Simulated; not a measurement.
# SiC/NbC: a contact from a semiconductor to a metal, part 2 of 5

Aim: where the metal's Fermi level sits in the semiconductor's gap in SiC/NbC, and what the stack passes. The semiconductor is SiC zinc blende(111), undoped, with its far face capped by hydrogen, and the metal is NbC rock salt(111), in direct contact. After relaxation the nearest pair at the metal is Nb–Si at 3.01 Å, at a slant. The common net has a side of 3.097 Å, which strains the semiconductor by +0.0 % and the metal by -2.7 %, against typed lattice constants near PBE's. The first steps treat the bulk crystals alone.

PBE DFT, plane waves, PAW files (the session's first sound run).

So far. Step 2 (The strained electrode, electrode SiC zinc blende(111)): Little changed from the start: no atom moved by 0.005 Å and no cell edge by 0.1 %.

### 4. Relaxing the interfaces

System of this step: SiC/NbC. The cell holds 18 atoms: 8 C, 6 Si, 3 Nb and 1 H. Cell: a = 3.097 Å, b = 3.097 Å, c = 36.748 Å, α = 90.0°, β = 90.0°, γ = 120.0°. Vacuum lies along c.

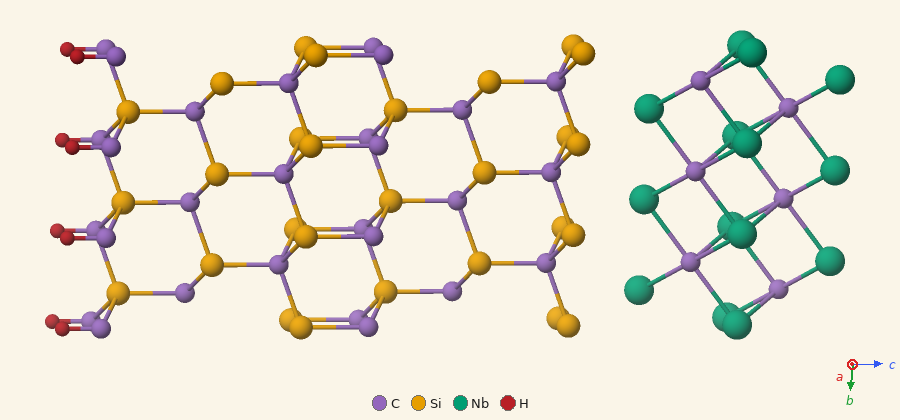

The cell of this step (carbon purple, silicon orange, niobium teal, hydrogen red). Bonds to atoms that aren't drawn are left out. 1×3×1 cells are drawn. Some periodic images of atoms are drawn too.

The bonds at the contact set its dipole, and with it the barrier heights, so the interface is relaxed first in a short slab. The dipole correction removes the field between the unlike outer faces.

input.yaml

```yaml
crystal:
  lattice:
    - [3.097, 0.0, 0.0]
    - [-1.5485, 2.6820806755, 0.0]
    - [0.0, 0.0, 36.7479260249]
  atoms:
    - { symbol: C, position: [0.0, 0.0, 0.2176993606] }
    - { symbol: Si, position: [0.33333333, 0.66666667, 0.2349035095] }
    - { symbol: C, position: [0.33333333, 0.66666667, 0.2865159563] }
    - { symbol: Si, position: [0.66666667, 0.33333333, 0.3037201052] }
    - { symbol: C, position: [0.66666667, 0.33333333, 0.3553325519] }
    - { symbol: Si, position: [0.0, 0.0, 0.3725367009] }
    - { symbol: C, position: [0.0, 0.0, 0.4247845474] }
    - { symbol: Si, position: [0.33333333, 0.66666667, 0.4419886963] }
    - { symbol: C, position: [0.33333333, 0.66666667, 0.4936011431] }
    - { symbol: Si, position: [0.66666667, 0.33333333, 0.510805292] }
    - { symbol: C, position: [0.66666667, 0.33333333, 0.5624177387] }
    - { symbol: Si, position: [0.0, 0.0, 0.5796218876] }
    - { symbol: Nb, position: [0.33333333, 0.66666667, 0.63825732] }
    - { symbol: C, position: [0.66666667, 0.33333333, 0.6742681499] }
    - { symbol: Nb, position: [0.0, 0.0, 0.7102789797] }
    - { symbol: C, position: [0.33333333, 0.66666667, 0.7462898095] }
    - { symbol: Nb, position: [0.66666667, 0.33333333, 0.7823006394] }
    - { symbol: H, position: [0.0, 0.0, 0.1877656985] }
kpoints:
  mp_grid: { grid: [8, 8, 1] }
scf:
  occupations: { method: fermi_dirac, width: 0.1 }
  max_iter: 150
hamiltonian:
  xc: pbe
efield:
  axis: 3
  dipole_correction: true
relax:
  f_tol: 0.04
  max_steps: 60
output:
  forces: true
```

Launch:

```sh
$ dft run input.yaml --threads 4 --pin off --max-ram 12288MiB --backend cpu --events-out ev --progress --plain --runs-dir out
```

Numbers of over 12 decimals in the logs are rounded to 6 here.

The log of the run:

```text
[...]
Crystal: 18 atoms, lattice volume = 305.243 Å³
Basis set: ecut = 420 eV, 5919 PW (Γ), exchange–correlation on 48×48×500 points (8 copies of the dense FFT grid, shifted against one another)
Bands: 66, of which v1, the nominal top of the filled ones, is band 48 counted from 1 (47 counted from 0)
Symmetry: 6 space group operations
[...]
k-points: 10 of 64 (time reversal used)
[...]
SCF iter   1: F=—  HF=-19498.076437 eV  |F-HF|=—  |Δ(HF+E_count)|=         —  Δρ=9.07e-3  dr2=9.55e0  ethr=1.77e-3  p=-0.106 e·Å  D=-6.29e-2 V/Å  ΔV_dip=2.31 eV  dr2_dipole=2.04e0  V_vac-E_F(+/−)=4.73/2.41 eV  ⟨swp⟩=11.1  Hψ=3753  notcnv=0  defer=12
efield: sawtooth ramp at fractional position 0.9350 (placed from the atoms, in the widest stretch of the axis that holds none; the zero of the levels goes with the place), width 0.1000; the density the first Hamiltonian is built on has a dipole p = -0.106 e·Å; the dipole correction subtracts the counter field D = -6.29e-2 V/Å, which shifts the + side's vacuum level by +2.31 eV against the − side's; the planar-averaged density in the ramp window peaks in size at 9.9e-5 e/Å³
[...]
SCF iter   2: F=—  HF=-19498.884125 eV  |F-HF|=—  |Δ(HF+E_count)|=   8.08e-1  Δρ=2.49e-2  dr2=6.59e1  ethr=1.77e-3  p=0.079 e·Å  D=4.66e-2 V/Å  ΔV_dip=-1.71 eV  dr2_dipole=4.83e1  V_vac-E_F(+/−)=4.62/6.34 eV  ⟨swp⟩=4.8  Hψ=1148  notcnv=0  defer=41  recentre
[...]
SCF iter  12: F=-19497.917653 eV  HF=-19497.917671 eV  |F-HF|=1.72e-5  |Δ(HF+E_count)|=   1.07e-5  Δρ=4.58e-5  dr2=2.55e-5  ethr=4.17e-8  p=-0.077 e·Å  D=-4.54e-2 V/Å  ΔV_dip=1.67 eV  dr2_dipole=9.58e-7  V_vac-E_F(+/−)=4.68/3.01 eV  ⟨swp⟩=4.0  Hψ=2444  notcnv=0
WARN: efield: at this solve's end the planar-averaged density reaches 5.33e-5 e/Å³ inside the ramp window [0.9078, 0.0622] (bound 1e-5 e/Å³); the window's nearer edge stands 4.61 Å from this solve's nearest atom along the axis. Its work functions, free energy, forces, stress, dipole, levels and responses can be off, and this figure does not tell by how much. A short vacuum, a low `basis.ecutwfc` or `basis.ecutrho_ratio` and negative occupations (`scf.occupations.method`) can put density there. See the manual's quickstart, § The vacuum guard
SCF 1 converged in 12 iterations: F = -19497.917653 eV  dr2 = 2.55e-5
[...]
relax step   1: F+E_penalty+E_count = -19497.91765336 eV  Δ(F+E_penalty+E_count) = +0.000e0 eV  max|allowed force component| = 2.376e0 eV/Å  Δτ_max = 0.0000 Å  (12 SCF iters, dr2 threshold 4.00e-5 eV, accepted)
[...]
SCF iter   1: F=—  HF=-19498.388044 eV  |F-HF|=—  |Δ(HF+E_count)|=         —  Δρ=1.12e-2  dr2=1.15e0  ethr=1.22e-3  p=-0.077 e·Å  D=-4.54e-2 V/Å  ΔV_dip=1.67 eV  dr2_dipole=4.42e-3  V_vac-E_F(+/−)=4.70/3.03 eV  ⟨swp⟩=1.5  Hψ=2491  notcnv=0  defer=37
efield: sawtooth ramp at fractional position 0.9350 (handed on by an earlier solve), width 0.1000; the density the first Hamiltonian is built on has a dipole p = -0.077 e·Å; the dipole correction subtracts the counter field D = -4.54e-2 V/Å, which shifts the + side's vacuum level by +1.67 eV against the − side's; the planar-averaged density in the ramp window peaks in size at 3.5e-5 e/Å³
[...]
SCF iter   2: F=—  HF=-19498.309286 eV  |F-HF|=—  |Δ(HF+E_count)|=   7.88e-2  Δρ=5.76e-3  dr2=3.76e-1  ethr=1.20e-3  p=-0.115 e·Å  D=-6.79e-2 V/Å  ΔV_dip=2.49 eV  dr2_dipole=7.87e-2  V_vac-E_F(+/−)=4.66/2.16 eV  ⟨swp⟩=4.5  Hψ=1570  notcnv=0  defer=39
[...]
SCF iter   9: F=-19498.253197 eV  HF=-19498.253220 eV  |F-HF|=2.26e-5  |Δ(HF+E_count)|=   3.18e-7  Δρ=3.50e-5  dr2=2.11e-5  ethr=1.04e-7  p=-0.071 e·Å  D=-4.22e-2 V/Å  ΔV_dip=1.55 eV  dr2_dipole=4.58e-6  V_vac-E_F(+/−)=4.65/3.10 eV  ⟨swp⟩=3.6  Hψ=2296  notcnv=0
[...]
SCF 2 converged in 9 iterations: F = -19498.253197 eV  dr2 = 2.11e-5
relax step   2: F+E_penalty+E_count = -19498.25319745 eV  Δ(F+E_penalty+E_count) = -3.355e-1 eV  max|allowed force component| = 7.087e-1 eV/Å  Δτ_max = 0.1947 Å  (9 SCF iters, dr2 threshold 1.00e-4 eV, accepted)
SCF iter   1: F=—  HF=-19498.455133 eV  |F-HF|=—  |Δ(HF+E_count)|=         —  Δρ=1.20e-2  dr2=3.61e0  ethr=3.10e-3  p=-0.071 e·Å  D=-4.22e-2 V/Å  ΔV_dip=1.55 eV  dr2_dipole=5.10e-1  V_vac-E_F(+/−)=4.66/3.11 eV  ⟨swp⟩=4.3  Hψ=1706  notcnv=0  defer=25
[...]
SCF iter   8: F=-19498.305245 eV  HF=-19498.305266 eV  |F-HF|=2.09e-5  |Δ(HF+E_count)|=   7.19e-6  Δρ=6.38e-5  dr2=3.09e-5  ethr=3.27e-8  p=-0.069 e·Å  D=-4.07e-2 V/Å  ΔV_dip=1.50 eV  dr2_dipole=3.57e-6  V_vac-E_F(+/−)=4.66/3.16 eV  ⟨swp⟩=4.0  Hψ=2590  notcnv=0
[...]
SCF 3 converged in 8 iterations: F = -19498.305245 eV  dr2 = 3.09e-5
relax step   3: F+E_penalty+E_count = -19498.30524474 eV  Δ(F+E_penalty+E_count) = -5.205e-2 eV  max|allowed force component| = 2.495e-1 eV/Å  Δτ_max = 0.1504 Å  (8 SCF iters, dr2 threshold 3.14e-5 eV, accepted)
[...]
relax step   4: F+E_penalty+E_count = -19498.30908647 eV  Δ(F+E_penalty+E_count) = -3.842e-3 eV  max|allowed force component| = 1.213e-1 eV/Å  Δτ_max = 0.0273 Å  (7 SCF iters, dr2 threshold 5.53e-6 eV, accepted)
[...]
relax step   5: F+E_penalty+E_count = -19498.30989400 eV  Δ(F+E_penalty+E_count) = -8.075e-4 eV  max|allowed force component| = 7.932e-3 eV/Å  Δτ_max = 0.0092 Å  (6 SCF iters, dr2 threshold 1.82e-6 eV, accepted)
[...]
SCF iter   4: F=-19498.309894 eV  HF=-19498.309894 eV  |F-HF|=3.16e-8  |Δ(HF+E_count)|=  1.13e-10  Δρ=1.99e-6  dr2=4.13e-8  ethr=1.04e-10  p=-0.064 e·Å  D=-3.82e-2 V/Å  ΔV_dip=1.40 eV  dr2_dipole=1.12e-9  V_vac-E_F(+/−)=4.65/3.24 eV  ⟨swp⟩=5.1  Hψ=2264  notcnv=0
[...]
SCF 6 converged in 4 iterations: F = -19498.309894 eV  dr2 = 4.13e-8
relax step   6: F+E_penalty+E_count = -19498.30989435 eV  Δ(F+E_penalty+E_count) = -3.432e-7 eV  max|allowed force component| = 8.016e-3 eV/Å  Δτ_max = 0.0000 Å  (4 SCF iters, accepted)
SCF converged after 4 iterations
Free energy (F): -19498.309894 eV
[...]
Internal energy: -19498.166321 eV  (E = F + TS)
E sigma→0 (E₀):  -19498.238108 eV
Entropy (-TS):   -0.143573 eV (-7.976 meV/atom)
Fermi energy:    6.566031 eV
Dipole field:    D = -0.038262 V/Å  (p = -0.064543 e·Å, saw-weighted, corrected)
Work function:   Φ+ = 4.6478 eV   Φ− = 3.2428 eV
Levels:          The Fermi level and band energies are counted from a zero that moves with the ramp; work functions are not
Vacuum region:   at the solve's end the planar-averaged density reaches 5.71e-5 e/Å³ inside the ramp window [0.9078, 0.0622] (bound 1e-5 e/Å³)
[...]
--- Forces (eV/Å), atoms counted from 1 ---
  atom   1  C     -0.00000000    -0.00000000    -0.00089551
  atom   2  Si     0.00000000     0.00000000     0.00035553
  atom   3  C     -0.00000000    -0.00000000    -0.00158084
  atom   4  Si     0.00000000     0.00000000     0.00037413
  atom   5  C     -0.00000000    -0.00000000    -0.00103571
  atom   6  Si     0.00000000     0.00000000     0.00045351
  atom   7  C     -0.00000000    -0.00000000     0.00099523
  atom   8  Si     0.00000000     0.00000000    -0.00007866
  atom   9  C     -0.00000000    -0.00000000     0.00502071
  atom  10  Si     0.00000000     0.00000000    -0.00585423
  atom  11  C     -0.00000000    -0.00000000    -0.00801253
  atom  12  Si     0.00000000     0.00000000     0.00343587
  atom  13  Nb    -0.00000000    -0.00000000     0.00594436
  atom  14  C      0.00000000     0.00000000    -0.00116869
  atom  15  Nb     0.00000000    -0.00000000    -0.00183707
  atom  16  C     -0.00000000    -0.00000000     0.00271875
  atom  17  Nb     0.00000000     0.00000000    -0.00149430
  atom  18  H      0.00000000     0.00000000     0.00272525
  max |Σ_I F_I| component: 6.58e-5 eV/Å
--- Relaxed structure (6 steps of the walk, 6 accepted, 0 SCFs on fresh bases) ---
  F+E_penalty+E_count = -19498.30989435 eV   max|allowed force component| = 8.016e-3 eV/Å
  atoms:
    - { symbol: C, position: [0, 0, 0.217140] }
    - { symbol: Si, position: [0.333333, 0.666667, 0.233366] }
    - { symbol: C, position: [0.333333, 0.666667, 0.284948] }
    - { symbol: Si, position: [0.666667, 0.333333, 0.302184] }
    - { symbol: C, position: [0.666667, 0.333333, 0.353785] }
    - { symbol: Si, position: [0, 0, 0.370987] }
    - { symbol: C, position: [0, 0, 0.422596] }
    - { symbol: Si, position: [0.333333, 0.666667, 0.439800] }
    - { symbol: C, position: [0.333333, 0.666667, 0.491433] }
    - { symbol: Si, position: [0.666667, 0.333333, 0.508607] }
    - { symbol: C, position: [0.666667, 0.333333, 0.560300] }
    - { symbol: Si, position: [0, 0, 0.579220] }
    - { symbol: Nb, position: [0.333333, 0.666667, 0.644984] }
    - { symbol: C, position: [0.666667, 0.333333, 0.677963] }
    - { symbol: Nb, position: [0, 0, 0.714432] }
    - { symbol: C, position: [0.333333, 0.666667, 0.751296] }
    - { symbol: Nb, position: [0.666667, 0.333333, 0.783007] }
    - { symbol: H, position: [0, 0, 0.187041] }
```

Elapsed: 29 s, on 4 threads of Arm Neoverse V1, shared host; peak memory 0.8 GiB; 1.9 min of CPU time.

Step by step:

| step | energy less that of the first step (eV) | largest force component (eV/Å) |
| --- | --- | --- |
| 1 | 0.0000 | 2.3764 |
| 2 | -0.3355 | 0.7087 |
| 3 | -0.3876 | 0.2495 |
| 4 | -0.3914 | 0.1213 |
| 5 | -0.3922 | 0.0079 |
| 6 | -0.3922 | 0.0080 |

The run keeps the 6 symmetry operations that it works with, so distortions that break them were not tested.

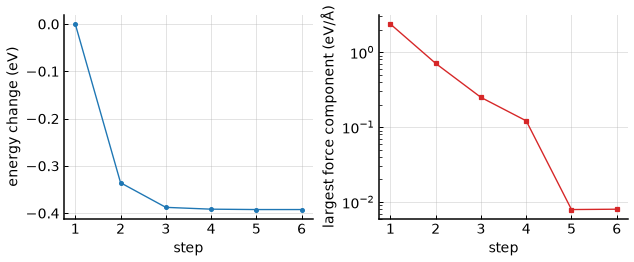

Energy and largest force along the relaxation.

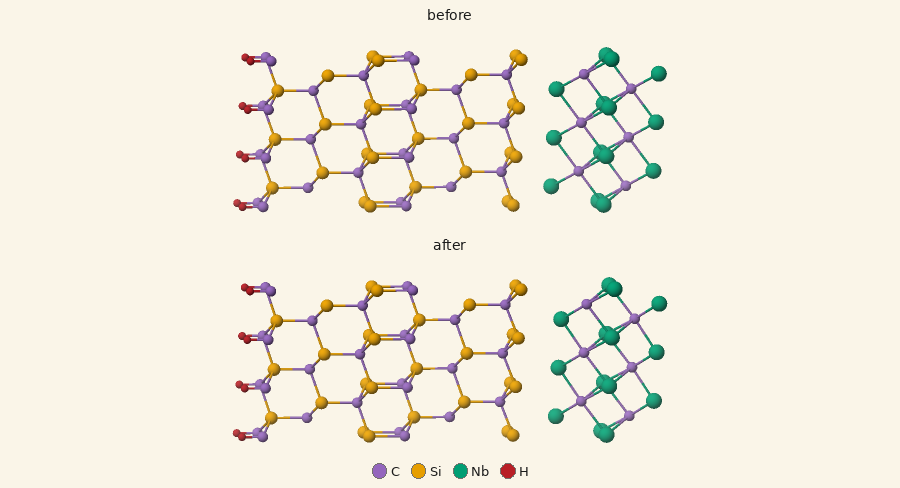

The structure before and after the relaxation, drawn at the same scale. Bonds to atoms that aren't drawn are left out.

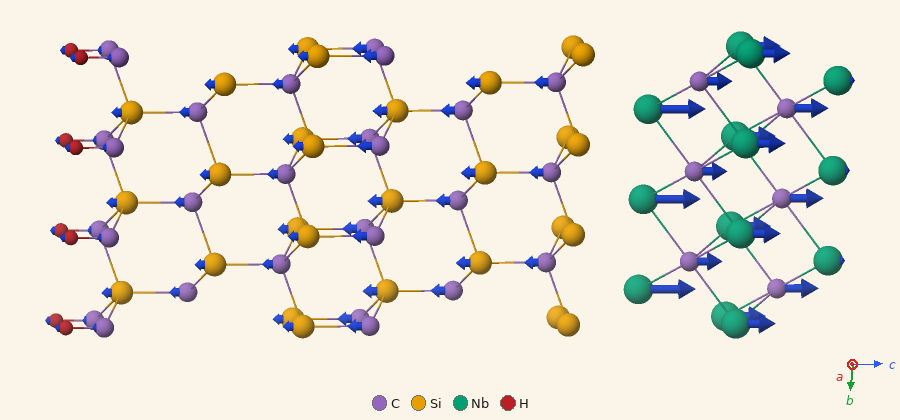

Displacements in the relaxation, exaggerated; the longest in the cell stands for 0.25 Å. Bonds to atoms that aren't drawn are left out. 1×3×1 cells are drawn. Some periodic images of atoms are drawn too.

The atoms that moved most (Å):

| atom | dx | dy | dz | length |
| --- | --- | --- | --- | --- |
| Nb13 | 0.000 | 0.000 | 0.247 | 0.247 |
| C16 | 0.000 | 0.000 | 0.184 | 0.184 |
| Nb15 | 0.000 | 0.000 | 0.153 | 0.153 |
| C14 | 0.000 | 0.000 | 0.136 | 0.136 |
| Si10 | 0.000 | 0.000 | -0.081 | 0.081 |
| Si8 | 0.000 | 0.000 | -0.080 | 0.080 |
| C7 | 0.000 | 0.000 | -0.080 | 0.080 |
| C9 | 0.000 | 0.000 | -0.080 | 0.080 |

Numbers from this step:

```yaml
free_energy: -19498.3099 eV
fermi_energy: 6.566 eV
```

The largest force component on a free atom ends at 0.0080 eV/Å. At one or more of this run's solves the program warned of density in the dipole ramp over its bound, where dipole, forces and levels can be off.

(Part 2 of 5 ends here.)

[Logs are printed without paths, hosts, clocks, repeated set-up lines and the standing remarks that a program may print on its own settings, such as how far it seeks lower states.]

[Hosts, paths, dates, database ids (printed as entryN), source tags and the programs' standing remarks are cut or masked in the printed files.]
